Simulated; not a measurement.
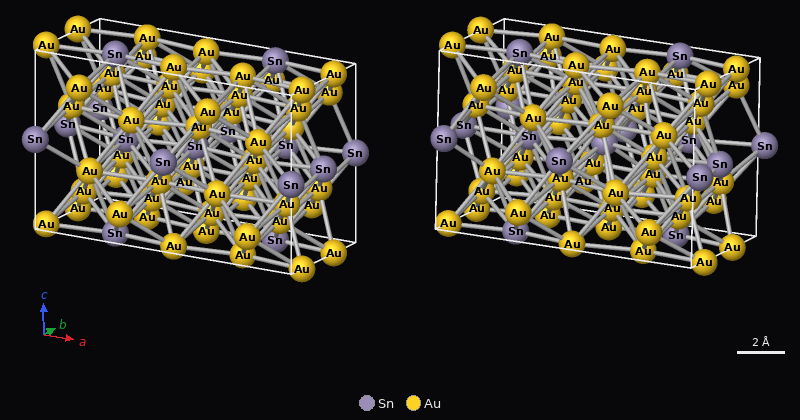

Two geometries of crystalline SnAu5 (a generated structure, set up in P1) (coarse preliminary run), drawn at one scale. One is the start of a relaxation, the other its converged end. The picture is a ball-and-stick view of the larger cell on standard axes (2 times the calculation's cell) (origin shifted), seen slightly off an axis.

Method: DFT PBE, scalar-relativistic, plane waves, PAW. Set-up: plane-wave cutoff 420 eV; k-point mesh 2 × 2 × 2; occupations gaussian; smearing width 0.1 eV; mesh shifted by (0.5, 0.5, 0.5); no spin polarisation; cell and atoms relaxed; force threshold 0.04 eV/Å; at most 50 steps.

Question: Which geometry has the lower energy?

Answer: The right one is the relaxed one. Case: Au and Sn exchanged on 1 pairs of sites drawn at random in a supercell of the crystal. The largest moves relative to the cell, 0.29 Å, are those of Sn atoms. Largest moves by element: Sn 0.29 Å, Au 0.27 Å. The volume changes by +0.8 %, with a 11.448 → 11.415 Å (−0.3 %), b 10.364 → 10.443 Å (+0.8 %), c 7.721 → 7.710 Å (−0.1 %), β 97.7° → 95.1°. Some distances before and after: Au–Au 2.924 → 3.328 Å, Au–Sn 2.982 → 3.338 Å, Au–Au 3.036 → 3.372 Å, Au–Sn 3.026 → 3.335 Å. The space group (tolerance 0.01 Å) goes from P1 (No. 1) to C2 (No. 5). After 4 accepted moves (5 points after the start) the energy has fallen by 15.1 meV per atom. Largest force component: 0.87 eV/Å at the start, 0.037 eV/Å at the end. Pressure: 0.33 GPa at the start and −0.09 GPa at the end. At 1 point the geometry stayed and the basis and grid were re-selected for the new cell (energy shift of 0.1 meV per atom at most each time).

Limits of the set-up: the k-point mesh is coarse for a cell with partly filled bands.

Run time: a run of the PBE cell relaxation behind this (24 atoms in its input) took 2.8 min of wall time on 4 threads of Arm Neoverse V2, with a peak memory of 2.4 GiB. Launch command: `dft run input.yaml --threads 4 --pin off --max-ram 9216MiB --backend cpu --events-out ev --progress --plain --runs-dir out`. The host was shared, and the program was a development build.
